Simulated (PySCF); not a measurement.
## F: atomic calculation

- system: F, configuration 1s2 2s1 2p5 3s1, multiplicity 4.
- method: unrestricted PBE0, aug-cc-pVTZ plus 1 even-tempered diffuse shell per l, non-relativistic, point nucleus (PySCF)

**The input**
```python
from pyscf import gto, scf, dft, mp, cc
import basis_set_exchange as bse
mol = gto.M(atom="F 0 0 0", charge=0, spin=3, symmetry="D2h",
            basis=gto.basis.parse(bse.get_basis("aug-cc-pVTZ", elements=["F"], fmt="nwchem", augment_diffuse=1)))
mf = dft.UKS(mol, xc="PBE0")
mf.irrep_nelec = {'Ag': (3, 1), 'B1u': (1, 1), 'B2u': (1, 1), 'B3u': (1, 0)}
mf.kernel()
```

The script is an equivalent of what the driver set up; the driver started from orbitals of its own, so the log can be shorter than this script's would be, and it computed the properties (radii, ⟨L²⟩, response) afterwards. It held the occupations shell by shell, which the script's counts by irreducible representation don't always enforce.

**Output (extracts)**
```
damping factor = 0
level_shift factor = 0
DIIS = <class 'pyscf.scf.diis.CDIIS'>
diis_start_cycle = 1
diis_space = 10
diis_damp = 0
SCF conv_tol = 1e-09
SCF conv_tol_grad = None
number electrons alpha = 6  beta = 3
XC functionals = PBE0
    C. Adamo and V. Barone.,  J. Chem. Phys. 110, 6158 (1999)
    M. Ernzerhof and G. E. Scuseria.,  J. Chem. Phys. 110, 5029 (1999)
cycle= 1 E= -98.4921335983364  delta_E= -0.00538  |g|= 0.0161  |ddm|= 0.185
cycle= 2 E= -98.4922486146011  delta_E= -0.000115  |g|= 0.00713  |ddm|= 0.0429
cycle= 3 E= -98.4922636954024  delta_E= -1.51e-05  |g|= 0.00217  |ddm|= 0.0143
cycle= 4 E= -98.4922656659627  delta_E= -1.97e-06  |g|= 0.000127  |ddm|= 0.00585
cycle= 5 E= -98.4922656874129  delta_E= -2.15e-08  |g|= 1.22e-05  |ddm|= 0.000765
cycle= 6 E= -98.4922656879194  delta_E= -5.07e-10  |g|= 2.96e-06  |ddm|= 6.48e-05
converged SCF energy = -98.4922656879194  <S^2> = 3.7529394  2S+1 = 4.0014694
```

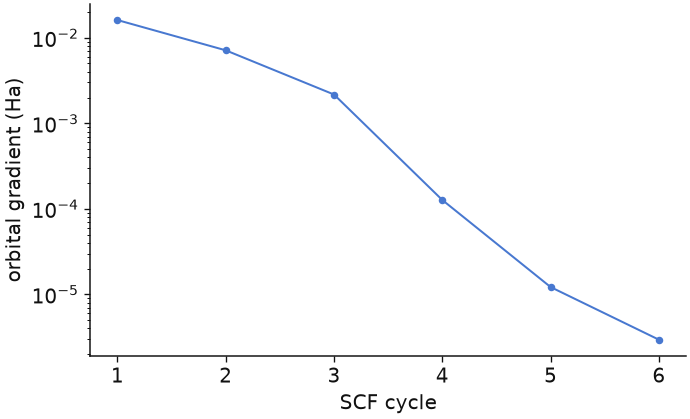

Fig. 1: Convergence: orbital gradient against the SCF cycle. The residual falls at every step. It goes from 0.016 to 3.0×10⁻⁶ in 6 steps.

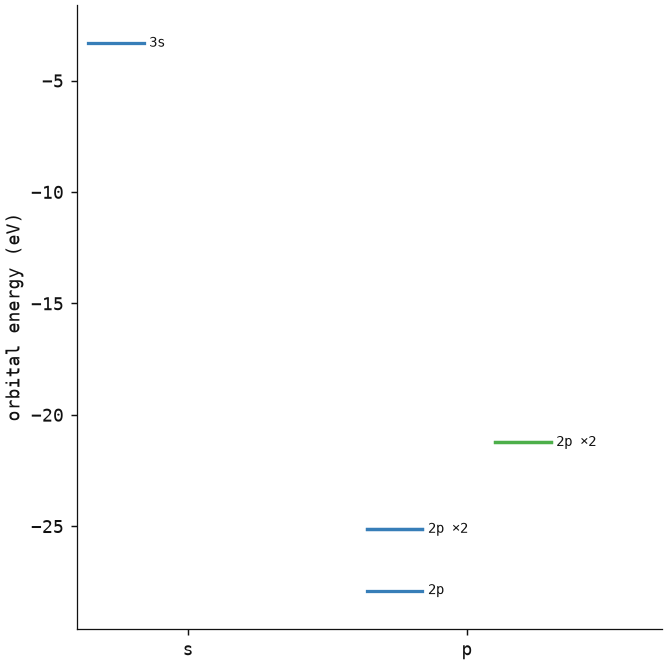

Fig. 2: Orbital energies of the mean field, from the top down to −27.9 eV, by angular momentum, α spin at the left of each column and β at the right; ×n counts the orbitals under one label. Empty levels that the record names by l alone aren't drawn. The highest filled orbital is 3s α at −3.33 eV, the lowest empty one s β at −35.3 eV.

**Key numbers**

- outcome: converged
- total energy: −98.492266 hartree
- kinetic energy: 98.079561 hartree
- ⟨S²⟩: 3.753
- ⟨L²⟩: 2.01
- SCF iterations: 6
- hardware: 1 CPU thread, shared host
- CPU time: 5.2 s (integrals apart)

**Notes**

The driver held the occupations shell by shell, and empty s levels lie below the filled 2p. This is not the ground configuration of the species. Limits: unstable response matrix: no polarizability.
